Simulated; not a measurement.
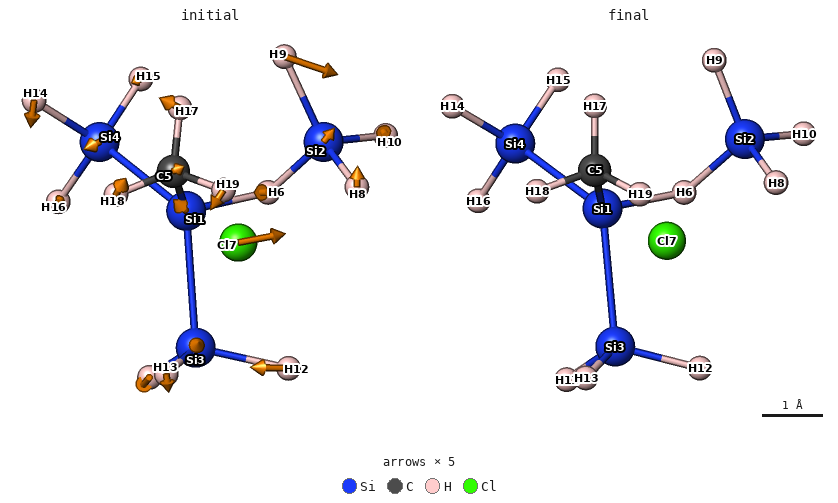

The structure of CH13ClSi4 before (left) and after (right) a saddle-point search, at one scale. The orange arrows give the displacements, magnified 5 times.

A ball-and-stick model, seen at a tilt.

Method: RKS B3LYP-D4/def2-TZVP.

Input file:
```yaml
crystal:
  periodic: [false, false, false]
  atoms:
    - {symbol: Si, position_ang: [-0.233441, -0.004397, -0.245914]}
    - {symbol: Si, position_ang: [1.780252, -0.128354, 1.385797]}
    - {symbol: Si, position_ang: [-0.203604, 1.908128, -1.552754]}
    - {symbol: Si, position_ang: [-2.190177, -0.662316, 0.882279]}
    - {symbol: C, position_ang: [0.524001, -1.538285, -1.147128]}
    - {symbol: H, position_ang: [0.501533, 0.680957, 1.094377]}
    - {symbol: Cl, position_ang: [-0.815418, 2.052479, 1.521126]}
    - {symbol: H, position_ang: [2.839837, 0.049113, 0.338196]}
    - {symbol: H, position_ang: [1.478412, -1.712330, 1.718334]}
    - {symbol: H, position_ang: [2.163354, 0.662239, 2.548965]}
    - {symbol: H, position_ang: [-1.347101, 2.506512, -1.550485]}
    - {symbol: H, position_ang: [1.073912, 2.768063, -1.082257]}
    - {symbol: H, position_ang: [0.075452, 1.362566, -2.975796]}
    - {symbol: H, position_ang: [-2.651952, -2.055962, 0.263373]}
    - {symbol: H, position_ang: [-1.921349, -0.901319, 2.286440]}
    - {symbol: H, position_ang: [-3.258772, 0.344262, 0.574179]}
    - {symbol: H, position_ang: [0.672119, -2.366683, -0.473566]}
    - {symbol: H, position_ang: [-0.153340, -1.721605, -1.982783]}
    - {symbol: H, position_ang: [1.600472, -1.370612, -1.490186]}
basis:
  gaussian: {orbitals: def2-TZVP}
hamiltonian: {xc: {name: B3LYP}, dispersion: d4}
saddle:
  f_tol: 0.1
  max_steps: 40
  mode_guess:
    - [-0.1982, 0.0777, -0.0759]
    - [0.1035, 0.0519, 0.1219]
    - [-0.0299, 0.0687, -0.0010]
    - [-0.0727, 0.0254, 0.0296]
    - [0.0112, 0.0774, 0.0895]
    - [0.4310, -0.6598, -0.3027]
    - [-0.2693, 0.0532, -0.1584]
    - [-0.0208, -0.0256, -0.0168]
    - [-0.0113, 0.0274, 0.0151]
    - [0.1696, 0.0375, 0.0834]
    - [-0.0308, 0.0427, -0.0289]
    - [0.0067, -0.0069, 0.0166]
    - [-0.0027, 0.0250, 0.0038]
    - [-0.0406, 0.0119, 0.0043]
    - [-0.0061, -0.0176, 0.0025]
    - [-0.0619, 0.0082, 0.0036]
    - [-0.0156, 0.0557, 0.0606]
    - [0.0313, 0.0762, 0.0709]
    - [0.0066, 0.0711, 0.0820]
```

Command:
```bash
dft run in.yaml --threads 4 --pin off --events-out ev --progress --plain --max-ram 66560MiB --backend cuda --devices 0, --max-vram 37GiB
```

Describe what moved and what it gained.

H9 moves most after the best rigid fit: 0.20 Å. Largest moves by element: H 0.20 Å, Cl 0.17 Å, Si 0.08 Å, C 0.05 Å. Near-neighbour distances that change, for instance: Si3–H11 1.291 → 1.475 Å, Si2–H9 1.646 → 1.476 Å, Si4–Cl7 3.109 → 3.278 Å, Si1–Cl7 2.773 → 2.939 Å. Bond angles that change, for instance: H17–C5–H19 99.8° → 109.2°, H17–C5–H18 115.8° → 107.4°, H18–C5–H19 112.3° → 107.4°. The energy falls by 1.150 eV in 8 geometry steps. Largest force component: 6.2 eV/Å at the start, 0.013 eV/Å at the end.

The run behind this (19 atoms in its input) took 4.1 min on one NVIDIA H100 GPU, with 4 threads of AMD EPYC 7R13. The host and GPU were shared, so the time is rough. The program was a development build.
